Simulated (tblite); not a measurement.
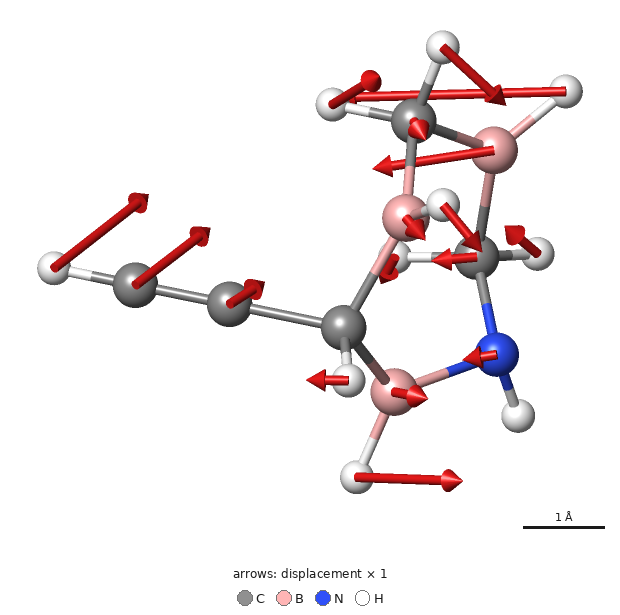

A relaxation of C$_{5}$H$_{10}$B$_{3}$N. The starting structure is drawn; red arrows show the displacements, at their true length. The two geometries are superimposed by the best rigid fit.

A ball-and-stick model, seen at a tilt.

These are results of tblite 0.8.0, GFN2-xTB geometry optimisation, gas phase, not measurements. 

> Atoms of which element are displaced furthest, and by how much?

Hydrogen: up to 2.86 Å, against 1.57 Å for carbon.

> Describe the change and its energy.

An H atom moves most after the best rigid fit: 2.86 Å. Largest moves by element: H 2.86 Å, C 1.57 Å, B 1.53 Å, N 0.44 Å. Some distances before and after: B–C 4.947 → 2.143 Å, B–C 4.118 → 2.195 Å, B–N 1.536 → 1.373 Å, C–C 1.470 → 1.428 Å. Among the angles between lasting bonds that change: C–N–B 111.6° → 129.5°, B–C–B 112.9° → 96.3°, C–C–H 178.7° → 166.0°. Among other motions, torsion angles change about B–C by about 80°, B–C by about 50°, B–C by about 35°. Over 210 geometry steps the energy falls by 31.6 kcal/mol. Cost: 2.6 s on 1 thread of Arm Neoverse N1, on a shared host.
